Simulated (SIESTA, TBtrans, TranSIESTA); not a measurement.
# Transport through 7 atomic layers of Ge(001) between NiSi2(001) leads (relaxed at zero bias, lead layers held), part 2 of 4

Aim: how much does the transmission of 7 atomic layers of Ge(001) between NiSi2(001) leads (relaxed at zero bias, lead layers held) hang on the level of theory, and what does each level cost? The current runs along the third cell vector; the first and last atoms are layers of the leads.

SIESTA 5.4.2, TranSIESTA 5.4.2 and TBtrans 5.4.2; PBE, numerical atomic orbitals (DZP), PseudoDojo norm-conserving files converted to PSML; other levels are named step by step (the session's first sound run).

So far. Step 2 (Relaxing the channel): The path lists 10 of the run's 14 geometries, picked evenly, with step numbers rebuilt afterwards that can be off by one. From the first geometry to the last the energy changes by -0.977 eV. Step 3 (The electrode): SIESTA lists orbital radii in bohr. The longest on the lead's atoms, 6.84 bohr, is 3.62 Å, so two such orbitals overlap up to 7.24 Å; the nearest atoms of layers two apart are 12.39 Å apart.

### 4. The junction at zero bias

This step: PBE, numerical atomic orbitals (DZP), PseudoDojo norm-conserving files converted to PSML; open system by non-equilibrium Green functions (TranSIESTA 5.4.2).

System of this step: 7 atomic layers of Ge(001) between NiSi2(001) leads as built, then relaxed. The cell holds 45 atoms: 12 Ni, 26 Si and 7 Ge. Cell: a = 3.847 Å, b = 3.847 Å, c = 44.632 Å, α = 90.0°, β = 90.0°, γ = 90.0°. Regions: left electrode layer, 12 atoms (4 Ni and 8 Si); scattering region, 21 atoms (4 Ni, 10 Si and 7 Ge); right electrode layer, 12 atoms (4 Ni and 8 Si). The structure's axis is c.

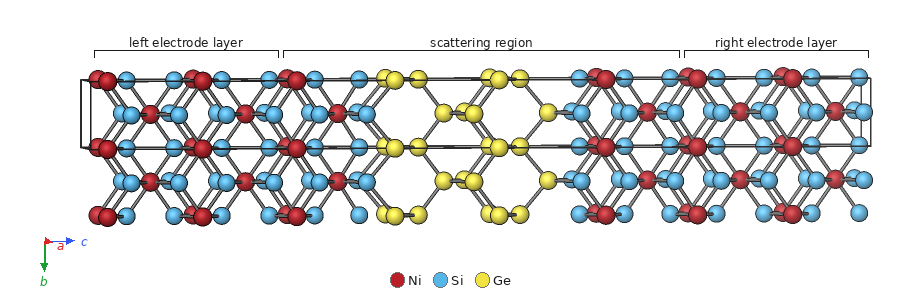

The cell of this step (nickel red, silicon blue, germanium yellow). 1×2×1 cells are drawn. Some periodic images of atoms are drawn too.

Now the junction itself. A periodic cycle gives a start, then the density is found from Green functions with open boundaries, summed on a complex contour that starts below the deepest valence shell.

DEV.fdf reads:

```
SystemLabel DEV
NumberOfAtoms 45
NumberOfSpecies 3
%block ChemicalSpeciesLabel
  1 28 Ni
  2 14 Si
  3 32 Ge
%endblock ChemicalSpeciesLabel
LatticeConstant 1.0 Ang
%block LatticeVectors
  3.846661 0.000000 0.000000
  0.000000 3.846661 0.000000
  0.000000 0.000000 44.632000
%endblock LatticeVectors
AtomicCoordinatesFormat Ang
%block AtomicCoordinatesAndAtomicSpecies
  0.000000 0.000000 0.680000 1
  1.923330 0.000000 2.040000 2
  0.000000 1.923330 2.040000 2
  1.923330 1.923330 3.400000 1
  1.923330 0.000000 4.760000 2
  0.000000 1.923330 4.760000 2
  0.000000 0.000000 6.120000 1
  1.923330 0.000000 7.480000 2
  0.000000 1.923330 7.480000 2
  1.923330 1.923330 8.840000 1
  1.923330 0.000000 10.200000 2
  0.000000 1.923330 10.200000 2
  -0.000000 -0.000000 11.502927 1
  1.923330 0.000000 12.801084 2
  -0.000000 1.923330 12.805915 2
  1.923331 1.923331 14.120842 1
  1.923332 0.000002 15.344255 2
  0.000000 1.923330 15.506596 2
  0.000000 -0.000001 17.119280 3
  1.923330 -0.000000 18.728407 3
  1.923330 1.923330 20.188045 3
  -0.000001 1.923329 21.635857 3
  -0.000013 -0.000002 23.085093 3
  1.923320 -0.000000 24.545662 3
  1.923330 1.923330 26.160040 3
  1.923330 -0.000000 27.955694 2
  -0.000000 1.923330 27.791296 2
  -0.000000 -0.000000 29.190030 1
  1.923330 -0.000000 30.523283 2
  -0.000000 1.923330 30.525308 2
  1.923330 1.923331 31.835173 1
  1.923330 -0.000000 33.142182 2
  -0.000000 1.923331 33.148925 2
  0.000000 0.000000 34.432000 1
  1.923330 0.000000 35.792000 2
  0.000000 1.923330 35.792000 2
  1.923330 1.923330 37.152000 1
  1.923330 0.000000 38.512000 2
  0.000000 1.923330 38.512000 2
  0.000000 0.000000 39.872000 1
  1.923330 0.000000 41.232000 2
  0.000000 1.923330 41.232000 2
  1.923330 1.923330 42.592000 1
  1.923330 0.000000 43.952000 2
  0.000000 1.923330 43.952000 2
%endblock AtomicCoordinatesAndAtomicSpecies
XC.Functional GGA
XC.Authors PBE
PAO.BasisSize DZP
PAO.EnergyShift 0.01 Ry
PAO.SplitNorm 0.15
Mesh.Cutoff 300 Ry
ElectronicTemperature 300 K
Spin non-polarized
MaxSCFIterations 200
SCF.MustConverge true
SCF.DM.Tolerance 0.002
SCF.H.Tolerance 0.03 eV
TS.SCF.DM.Tolerance 0.0001
TS.SCF.H.Tolerance 2.205e-04 Ry
SCF.Mixer.Method Pulay
SCF.Mixer.Weight 0.05
SCF.Mixer.History 10
WriteMullikenPop 1
%block kgrid.MonkhorstPack
  8 0 0 0.0
  0 8 0 0.0
  0 0 2 0.0
%endblock kgrid.MonkhorstPack
%block TS.Elecs
  Left
  Right
%endblock TS.Elecs
%block TS.Elec.Left
  HS ELEC.TSHS
  DM-init bulk
  chemical-potential Left
  semi-inf-direction -A3
  electrode-position 1
  bulk true
  Eta 0.0001 eV
  Out-of-core true
  tbt.Out-of-core false
%endblock TS.Elec.Left
%block TS.Elec.Right
  HS ELEC.TSHS
  DM-init bulk
  chemical-potential Right
  semi-inf-direction +A3
  electrode-position end -1
  bulk true
  Eta 0.0001 eV
  Out-of-core true
  tbt.Out-of-core false
%endblock TS.Elec.Right
%block TS.ChemPots
  Left
  Right
%endblock TS.ChemPots
%block TS.ChemPot.Left
  mu V/2
  contour.eq
    begin
      C-Left
      T-Left
    end
%endblock TS.ChemPot.Left
%block TS.Contour.C-Left
  part circle
  from -130.0 eV + V/2 to -10 kT + V/2
  points 40
  method g-legendre
%endblock TS.Contour.C-Left
%block TS.Contour.T-Left
  part tail
  from prev to inf
  points 10
  method g-fermi
%endblock TS.Contour.T-Left
%block TS.ChemPot.Right
  mu -V/2
  contour.eq
    begin
      C-Right
      T-Right
    end
%endblock TS.ChemPot.Right
%block TS.Contour.C-Right
  part circle
  from -130.0 eV - V/2 to -10 kT - V/2
  points 40
  method g-legendre
%endblock TS.Contour.C-Right
%block TS.Contour.T-Right
  part tail
  from prev to inf
  points 10
  method g-fermi
%endblock TS.Contour.T-Right
TS.Elecs.Neglect.Principal true
TS.Contours.Eq.Pole 2.5 eV
%block TS.Contours.nEq
  neq
%endblock TS.Contours.nEq
%block TS.Contour.nEq.neq
  part line
  from -|V|/2 - 5 kT to |V|/2 + 5 kT
  delta 0.02 eV
  method mid-rule
%endblock TS.Contour.nEq.neq
Diag.ParallelOverK true
SaveElectrostaticPotential true
DM.UseSaveDM true
SolutionMethod transiesta
TS.Voltage 0 eV
TS.SCF.dQ.Converge false
TS.Contours.nEq.Eta 0.005 eV
```

Run with:

```console
> OMP_NUM_THREADS=1 mpirun -n 8 siesta DEV.fdf > dzp.scf0.out
```

Output:

```text
[set-up: chosen lines alone; mixer, timer, moment and ruler lines and repeats of a warning are left out throughout]
                           *  WELCOME TO SIESTA  *
reinit: Reading from file DEV.fdf
reinit: System Label: DEV
Semicore shell(s) with  8 electrons included in the valence for Ni
Semicore shell(s) with 10 electrons included in the valence for Ge
# WARNING: This information might be incomplete!
siesta: System type = bulk
initatomlists: Number of atoms, orbitals, and projectors:     45   692   810
redata: Spin configuration                          = none
redata: Mesh Cutoff                                 =   300.0000 Ry
redata: Max. number of SCF Iter                     =      200
Total number of electrons:   418.000000
siesta: k-grid: Number of k-points = 77
Electrode: Left has very few k-points in the semi-infinite direction, at least 20 is recommended.
ts: Voltage                                         =    0.0000 Volts
ts: Electronic temperature                          =  300.000000 K
ts: Solution method                                 =    BTD
ts:           >> Electrodes <<
ts: >> Left
ts:   Semi-infinite direction for electrode         = negative wrt. E3
ts:   Chemical shift                                =    0.000000 eV
ts:   Electronic temperature                        =  300.000000 K
ts:   Bulk H, S in electrode region                 =    T
ts: >> Right
ts:   Semi-infinite direction for electrode         = positive wrt. E3
ts:   Chemical shift                                =    0.000000 eV
ts:   Electronic temperature                        =  300.000000 K
ts:   Bulk H, S in electrode region                 =    T
ts:            >> Residual contour <<
ts:    Number of poles                              =   16
ts:          >> Equilibrium contour <<
 Left principal cell is perfect!
 Right principal cell is perfect!
Attempting to read DM, EDM from TSDE file... Failed...
Attempting to read DM from file... Failed...
transiesta: Initialization run using siesta
InitMesh: MESH = 48 x 48 x 480 = 1105920
InitMesh: Mesh cutoff (required, used) =   300.000   319.663 Ry
[...]
iscf     Eharris(eV)        E_KS(eV)     FreeEng(eV)     dDmax    Ef(eV) dHmax(eV)
   scf:    1   -73181.830491   -74299.426823   -74299.445393  1.606414 -2.478640124.526971
   scf:    2   -55079.488641   -68535.849629   -68535.892370  0.567245 -0.901116**********
   scf:    3   -75227.022174   -74652.759381   -74652.801255  0.641253 -2.729671 64.804038
   scf:    4   -74732.759436   -74715.809098   -74715.839701  0.123489 -2.793015 39.730791
   scf:    5   -74657.361657   -74712.329368   -74712.364663  0.097051 -2.868808 77.647901
   scf:    6   -74609.521468   -74699.533707   -74699.567968  0.161484 -3.150192122.072689
   scf:    7   -74801.877409   -74764.037964   -74764.069356  0.068813 -3.460677 57.690349
   scf:    8   -74781.601984   -74774.476003   -74774.505964  0.031259 -3.576300 33.497411
   scf:    9   -74776.089054   -74779.027319   -74779.054441  0.024312 -3.748503  7.690888
   scf:   10   -74779.701582   -74779.461465   -74779.489123  0.008791 -3.740023  3.022939
   scf:   11   -74779.102976   -74779.520048   -74779.549378  0.029573 -3.729359  6.240790
   scf:   12   -74779.637224   -74779.734550   -74779.763272  0.006568 -3.749365  2.157123
[... 99 further cycles ...]
ts-scf:   91   -87134.352526   -87134.376831   -87134.376831  0.000798 -3.754257  0.013764
ts-q:         D        E1        C1        E2        C2         dQ
ts-q:   208.425   102.143     1.760   102.143     1.660 -0.112E-01
ts-scf:   92   -87134.427555   -87134.402177   -87134.402177  0.000850 -3.754257  0.044864
ts-q:   208.425   102.143     1.760   102.143     1.660 -0.126E-01
ts-scf:   93   -87134.359733   -87134.381009   -87134.381009  0.000496 -3.754257  0.015104
ts-q:   208.425   102.143     1.759   102.143     1.660 -0.126E-01
ts-scf:   94   -87134.392691   -87134.386851   -87134.386851  0.000359 -3.754257  0.013137
ts-q:   208.425   102.143     1.759   102.143     1.661 -0.128E-01
ts-scf:   95   -87134.402459   -87134.394660   -87134.394660  0.000609 -3.754257  0.010696
ts-q:   208.426   102.143     1.758   102.143     1.661 -0.126E-01
ts-scf:   96   -87134.401578   -87134.398115   -87134.398115  0.000589 -3.754257  0.005693
ts-q:   208.426   102.143     1.758   102.143     1.661 -0.126E-01
ts-scf:   97   -87134.398831   -87134.398474   -87134.398474  0.000248 -3.754257  0.003235
ts-q:   208.426   102.143     1.758   102.143     1.661 -0.127E-01
ts-scf:   98   -87134.400717   -87134.399598   -87134.399598  0.000324 -3.754257  0.007028
ts-q:   208.426   102.143     1.757   102.143     1.661 -0.128E-01
ts-scf:   99   -87134.399317   -87134.399459   -87134.399459  0.000597 -3.754257  0.006593
ts-q:   208.426   102.143     1.757   102.143     1.661 -0.127E-01
ts-scf:  100   -87134.398287   -87134.398871   -87134.398871  0.000109 -3.754257  0.005443
ts-q:   208.426   102.143     1.757   102.143     1.661 -0.127E-01
ts-scf:  101   -87134.401675   -87134.400272   -87134.400272  0.000115 -3.754257  0.001678
ts-q:   208.426   102.143     1.757   102.143     1.661 -0.126E-01
ts-scf:  102   -87134.400217   -87134.400244   -87134.400244  0.000057 -3.754257  0.000957
SCF Convergence by DM+H criterion
max |DM_out - DM_in|         :     0.0000574212
max |H_out - H_in|      (eV) :     0.0009570456
     Q(TS) - Q(dev)          :    -0.0126429974
SCF cycle converged after 102 iterations
[...]
siesta: E_KS(eV) =           -74785.3751
[...]
Max    6.990305    constrained
[...]
Max    6.990305    constrained
[...]
transiesta: Charge distribution, target =    418.00000
Total charge                  [Q]  :    417.98736
Device                        [D]  :    208.42634
Left                          [E1] :   102.14271
Left                 / device [C1] :     1.75735
Right                         [E2] :   102.14271
Right                / device [C2] :     1.66095
Other                         [O]  :      1.85729
Excess charge                [dQ]  : -1.26430E-02
[...]
siesta: Final energy (eV):
siesta:  Band Struct. =  -11764.809025
siesta:       Kinetic =   39711.757170
siesta:       Hartree =   30265.493443
siesta:         Edftu =       0.000000
siesta:       Eso     =       0.000000
siesta:    Ext. field =       0.000000
siesta:         Exch. =  -11560.084562
siesta:         Corr. =    -728.543732
siesta:     Bulk bias =       0.000000
siesta:   Exch.-corr. =  -12288.628294
siesta:  Ion-electron = -100784.390997
siesta:       Ion-ion =  -31689.606443
siesta:       Ekinion =       0.000000
siesta: D3 dispersion =       0.000000
siesta:         Total =  -74785.375121
ts:         E-dN  =       0.000000
ts:     Band Stru =   -5504.240699
ts:       Kinetic =   21840.014401
ts:      Ion-elec =  -95261.673351
ts:         Total =  -87134.400244
siesta:         Fermi =      -3.754257
[...]
WARNING: BASIS_ENTHALPY and BASIS_HARRIS_ENTHALPY files are deprecated. They will be removed in future releases.
[...]
Job completed
Job completed
```

Wall time 24 min (8 MPI ranks of Arm Neoverse V2, shared host); peak memory 3.1 GiB.

This step gave:

```
orbitals                         : 692
excess charge of the open region : -0.0126 e
```

The open region is not held to a fixed charge; it ends 0.013 electron under neutrality, which is small.

### 5. Transmission at zero bias

This step: PBE, numerical atomic orbitals (DZP), PseudoDojo norm-conserving files converted to PSML; open system by non-equilibrium Green functions (TBtrans 5.4.2).

T(E) comes from the Green function of the saved Hamiltonian with both leads attached, energy by energy.

TBT.fdf reads:

```
TS.Voltage 0 eV
%block TBT.k
  14 0 0 0.0
  0 14 0 0.0
  0 0 1 0.0
%endblock TBT.k
%block TBT.Contour.line
  from -0.62 eV to 0.62 eV
  delta 0.04 eV
  method mid-rule
%endblock TBT.Contour.line
TBT.T.Bulk true
TBT.DOS.Gf true
TBT.T.Eig 0
TBT.Elecs.Eta 0.0001 eV
%include DEV.fdf
```

Run with:

```console
> OMP_NUM_THREADS=1 mpirun -n 8 tbtrans TBT.fdf > dzp.tbt0.out
```

Output:

```text
[set-up: chosen lines alone; mixer, timer, moment and ruler lines and repeats of a warning are left out throughout]
                           *  WELCOME TO TBtrans  *
reinit: Reading from file TBT.fdf
reinit: System Label: DEV
tbt: Number of transport k-points = 100
tbt: Electronic temperature (reference)             =  300.0000 K
tbt: No applied bias
tbt:           >> Electrodes <<
tbt: >> Left
tbt:   Chemical shift                               =    0.000000 eV
tbt:   Electronic temperature                       =  300.000000 K
tbt:   Electrode self-energy imaginary Eta          =  0.1000E-03 eV
tbt: >> Right
tbt:   Chemical shift                               =    0.000000 eV
tbt:   Electronic temperature                       =  300.000000 K
tbt:   Electrode self-energy imaginary Eta          =  0.1000E-03 eV
ts:              >> TBtrans contour <<
 Left principal cell is perfect!
 Right principal cell is perfect!
Region (21): [A]-device
  [ 13 -- 33 ]
  [ 1 -- 12 ]
  [ 13 -- 19 ]
  [ 34 -- 45 ]
  [ 26 -- 33 ]
Region (4): [TRI] device region
tbt: [memory] sum of electrode and sparse: 26.381 MB
tbt: Estimated file size of DEV.TBT.nc: 8.229 MB
[...]
Currents (ensure entire Fermi function window):
Left -> Right, V [V] / I [A]:  0.00000     V /  0.00000     A
Left -> Right, V [V] / P [W]:  0.00000     V /  0.00000     W
```

The job ended after 2.8 min (8 MPI ranks; peak memory 0.57 GiB).

This step gave:

* transmission at the energy nearest the Fermi level, one spin: 0.1637
* channels at the energy nearest the Fermi level, one spin: 0.9840
* conductance of the junction: 0.1754 G₀
* conductance per area: 9.18e13 S/m²

One spin. Transmission against energy, zero at the Fermi level:

| energy (eV) | transmission |
| --- | --- |
| -0.600 | 0.273 |
| -0.520 | 0.227 |
| -0.400 | 0.195 |
| -0.320 | 0.139 |
| -0.240 | 0.136 |
| -0.160 | 0.227 |
| -0.120 | 0.195 |
| -0.040 | 0.180 |
| 0.000 | 0.164 |
| 0.040 | 0.181 |
| 0.120 | 0.181 |
| 0.160 | 0.197 |
| 0.240 | 0.190 |
| 0.320 | 0.185 |
| 0.360 | 0.202 |
| 0.400 | 0.201 |
| 0.520 | 0.227 |
| 0.600 | 0.220 |

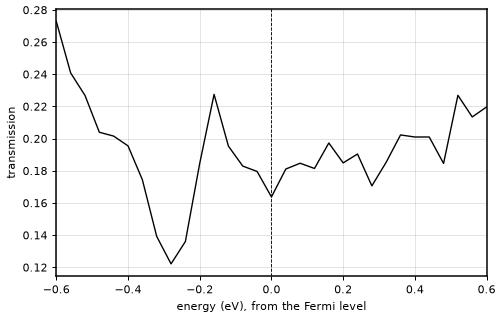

Transmission against energy.

At the mean Fermi level; k in fractions of b1, b2. Transmission by k, the first 40 of 100 rows:

| k1 | k2 | weight | t |
| --- | --- | --- | --- |
| -0.4286 | 0 | 0.0102 | 3.94e-9 |
| -0.3571 | 0 | 0.0102 | 7.47e-5 |
| -0.2857 | 0 | 0.0102 | 0.03626 |
| -0.2143 | 0 | 0.0102 | 0.4255 |
| -0.1429 | 0 | 0.0102 | 0.4377 |
| -0.07143 | 0 | 0.0102 | 0.9562 |
| 0 | 0 | 0.005102 | 1.221 |
| 0.5 | 0 | 0.005102 | 7.35e-10 |
| -0.4286 | 0.07143 | 0.0102 | 2.21e-10 |
| -0.3571 | 0.07143 | 0.0102 | 8.69e-10 |
| -0.2857 | 0.07143 | 0.0102 | 0.001888 |
| -0.2143 | 0.07143 | 0.0102 | 0.01706 |
| -0.1429 | 0.07143 | 0.0102 | 0.1735 |
| -0.07143 | 0.07143 | 0.0102 | 1.007 |
| 0 | 0.07143 | 0.0102 | 0.9022 |
| 0.07143 | 0.07143 | 0.0102 | 1.007 |
| 0.1429 | 0.07143 | 0.0102 | 0.1735 |
| 0.2143 | 0.07143 | 0.0102 | 0.01706 |
| 0.2857 | 0.07143 | 0.0102 | 0.001888 |
| 0.3571 | 0.07143 | 0.0102 | 8.69e-10 |
| 0.4286 | 0.07143 | 0.0102 | 2.21e-10 |
| 0.5 | 0.07143 | 0.0102 | 8.28e-11 |
| -0.4286 | 0.1429 | 0.0102 | 3.45e-10 |
| -0.3571 | 0.1429 | 0.0102 | 1.18e-9 |
| -0.2857 | 0.1429 | 0.0102 | 5.21e-9 |
| -0.2143 | 0.1429 | 0.0102 | 0.1089 |
| -0.1429 | 0.1429 | 0.0102 | 0.4725 |
| -0.07143 | 0.1429 | 0.0102 | 0.228 |
| 0 | 0.1429 | 0.0102 | 0.7805 |
| 0.07143 | 0.1429 | 0.0102 | 0.228 |
| 0.1429 | 0.1429 | 0.0102 | 0.4725 |
| 0.2143 | 0.1429 | 0.0102 | 0.1089 |
| 0.2857 | 0.1429 | 0.0102 | 5.21e-9 |
| 0.3571 | 0.1429 | 0.0102 | 1.18e-9 |
| 0.4286 | 0.1429 | 0.0102 | 3.45e-10 |
| 0.5 | 0.1429 | 0.0102 | 3.71e-10 |
| -0.4286 | 0.2143 | 0.0102 | 2.49e-10 |
| -0.3571 | 0.2143 | 0.0102 | 7.84e-4 |
| -0.2857 | 0.2143 | 0.0102 | 0.00807 |
| -0.2143 | 0.2143 | 0.0102 | 0.4613 |

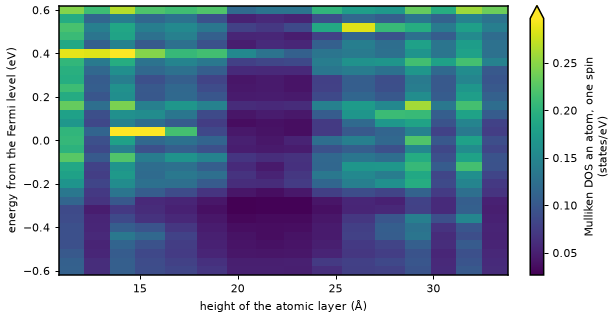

Mulliken DOS an atom, one spin over height of the atomic layer and energy from the Fermi level.

One spin. The open channels of the lead by energy, zero at the Fermi level:

```
energy (eV)  open channels of the lead
     -0.600                      0.954
     -0.520                      0.933
     -0.440                      0.831
     -0.400                      0.901
     -0.320                      0.895
     -0.240                      0.841
     -0.160                       1.00
     -0.120                      0.923
     -0.040                      0.943
      0.000                      0.984
      0.040                       1.02
      0.120                       1.17
      0.160                       1.23
      0.240                       1.21
      0.320                       1.37
      0.400                       1.42
      0.440                       1.43
      0.520                       1.51
      0.600                       1.53
```

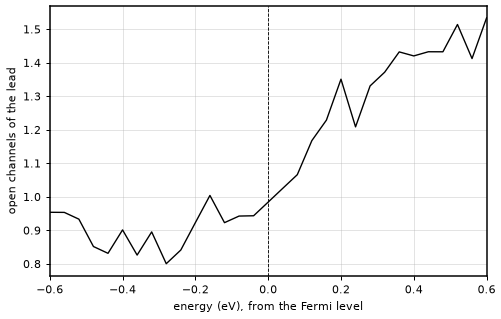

Open channels of the lead against energy.

One spin; device region. Density of states, device against energy, zero at the Fermi level; read off at these points:

```
energy (eV)  density of states, device (states/eV)
     -0.600                                   1.55
     -0.480                                   1.47
     -0.320                                   1.15
     -0.200                                   2.40
     -0.080                                   2.68
      0.000                                   2.47
      0.040                                   2.96
      0.080                                   2.23
      0.160                                   3.11
      0.200                                   2.27
      0.320                                   2.52
      0.400                                   3.85
      0.480                                   2.44
      0.520                                   3.32
      0.600                                   4.27
```

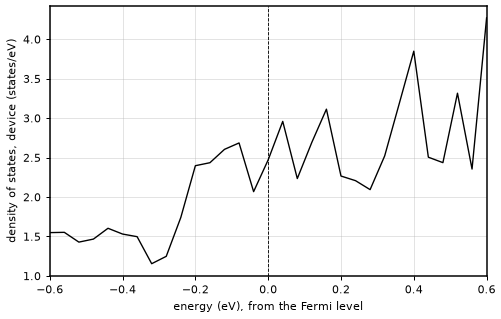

Density of states, device against energy.

The conductance is 0.175 G0. By hand: With G0 = 2e²/h = 77.48 µS, G = 0.175 × 77.48 µS = 13.6 µS, a resistance of 73.6 kΩ a cell. Per area that is a resistance of 0.0109 Ω µm², or 8.96 fΩ m² once the contact resistance of the lead's 0.9904 channels (thermal mean) is taken off.

### 6. The junction at zero bias, case periodic cell

This step: PBE, numerical atomic orbitals (DZP), PseudoDojo norm-conserving files converted to PSML; periodic run of the junction (SIESTA 5.4.2).

Changed here: periodic cell. A periodic run needs no contour and no self-energies in its cycle; at zero bias it agrees with the open one where the leads screen well.

DEV.fdf: that of step 4 with these lines changed.

```diff
@@ -72,6 +72,4 @@
 SCF.MustConverge true
-SCF.DM.Tolerance 0.002
-SCF.H.Tolerance 0.03 eV
-TS.SCF.DM.Tolerance 0.0001
-TS.SCF.H.Tolerance 2.205e-04 Ry
+SCF.DM.Tolerance 0.0001
+SCF.H.Tolerance 0.001 eV
 SCF.Mixer.Method Pulay
@@ -169,5 +167,3 @@
 DM.UseSaveDM true
-SolutionMethod transiesta
-TS.Voltage 0 eV
-TS.SCF.dQ.Converge false
-TS.Contours.nEq.Eta 0.005 eV
+SolutionMethod diagon
+TS.HS.Save true
```

Run with:

```console
> OMP_NUM_THREADS=1 mpirun -n 8 siesta DEV.fdf > periodic.scf0.out
```

Output:

```text
[...]
initatomlists: Number of atoms, orbitals, and projectors:     45   692   810
siesta: k-grid: Number of k-points = 77
Attempting to read DM from file... Failed...
InitMesh: MESH = 48 x 48 x 480 = 1105920
[...]
iscf     Eharris(eV)        E_KS(eV)     FreeEng(eV)     dDmax    Ef(eV) dHmax(eV)
[...]
scf:   26   -74779.963564   -74779.963564   -74779.994539  0.000099 -3.668666  0.004370
   scf:   27   -74779.963562   -74779.963563   -74779.994540  0.000036 -3.668619  0.002306
   scf:   28   -74779.963561   -74779.963562   -74779.994540  0.000048 -3.668534  0.001279
   scf:   29   -74779.963563   -74779.963563   -74779.994541  0.000029 -3.668491  0.000915
[...]
SCF Convergence by DM+H criterion
max |DM_out - DM_in|         :     0.0000286150
max |H_out - H_in|      (eV) :     0.0009147587
SCF cycle converged after 29 iterations
siesta:         Total =  -74779.963563
siesta:         Fermi =      -3.668491
Job completed
```

The job ended after 6.7 min (8 MPI ranks; peak memory 3.1 GiB).

Counted from each run's Fermi level, the end layer's on-site energies lie 0.035 eV from those of the bulk electrode, a small step on average.

[end of part 2 of 4]

[Logs are printed without paths, hosts, clocks, repeated set-up lines and the standing remarks that a program may print on its own settings, such as how far it seeks lower states.]

[Hosts, paths, dates, database ids (printed as entryN), source tags and the programs' standing remarks are cut or masked in the printed files.]

[The hand estimate by Mott's formula is printed only where it lies within 25 % of the full integral.]
